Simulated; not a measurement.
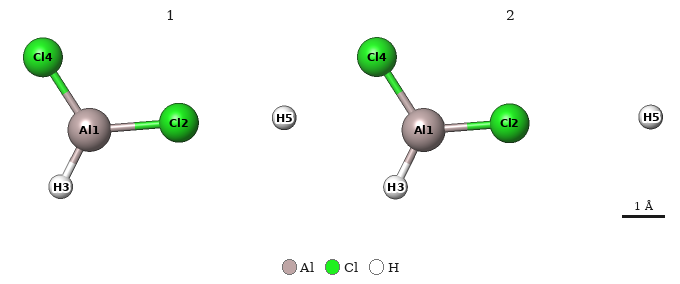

Two geometries of AlH2Cl2 (multiplicity 2), drawn at one scale. One is the start of a relaxation, the other its converged end. The picture is a ball-and-stick view, seen face on.

Computed with UKS BHLYP/cc-pVDZ. Set-up: collinear spin; force threshold 0.03 eV/Å; at most 50 steps.

### Which one is relaxed?

Structure 2 is the relaxed one. The run was meant to prepare an end point of a later path (reaction) calculation, from a guessed geometry; whether the relaxed structure still is that end point isn't judged here. The energy falls by 0.097 eV in 7 geometry steps. Largest force component: 1.3 eV/Å at the start, 0.02 eV/Å at the end. The largest move after the best rigid fit is that of H5, 0.65 Å. By element the largest moves are H 0.65 Å, Cl 0.23 Å, Al 0.14 Å. Among the contacts that change: Al1–Cl2 2.193 → 2.108 Å, Al1–Cl4 2.099 → 2.110 Å. Cost: 15 s on 2 threads of Arm Neoverse V1, on a shared host, peak memory 0.17 GiB.

Limits of the set-up: the start holds two separate molecules, 2.6 Å apart at their closest, whose relative position is a soft coordinate and is computed without a dispersion correction.
